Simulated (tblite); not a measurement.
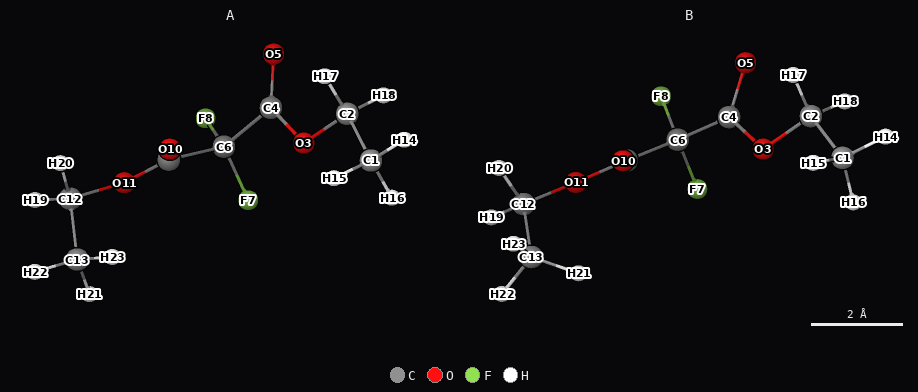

Two geometries of C7H10F2O4, drawn at one scale. One is the start of a relaxation, the other its converged end. The picture is a ball-and-stick view, seen from a free direction.

These are results of tblite 0.8.0, GFN2-xTB geometry optimisation, gas phase, not measurements. 

> Which of the two is the end point?

Structure A is the relaxed one. The largest move after the best rigid fit is that of an H atom, 1.34 Å. By element the largest moves are H 1.34 Å, F 0.58 Å, O 0.35 Å, C 0.28 Å. Among the contacts that change: C–O 1.415 → 1.309 Å, C–C 1.453 → 1.558 Å, C–C 1.464 → 1.548 Å, C–O 1.275 → 1.196 Å. Bond angles that change, for instance: O–C–C 126.9° → 109.4°, O–C–O 115.9° → 127.3°, O–C–O 117.0° → 127.5°. Among other motions, groups turn about C–C by about 55°, C–O by about 20°, C–C by about 20°. After 161 geometry steps the energy has fallen by 153.2 kJ/mol.

Timing: the GFN2-xTB geometry optimisation behind this (23 atoms in its input) took 1.5 s of wall time on 2 threads of Intel Xeon Platinum 8488C, with a peak memory of 0.18 GiB. The host was shared, so the time is rough.
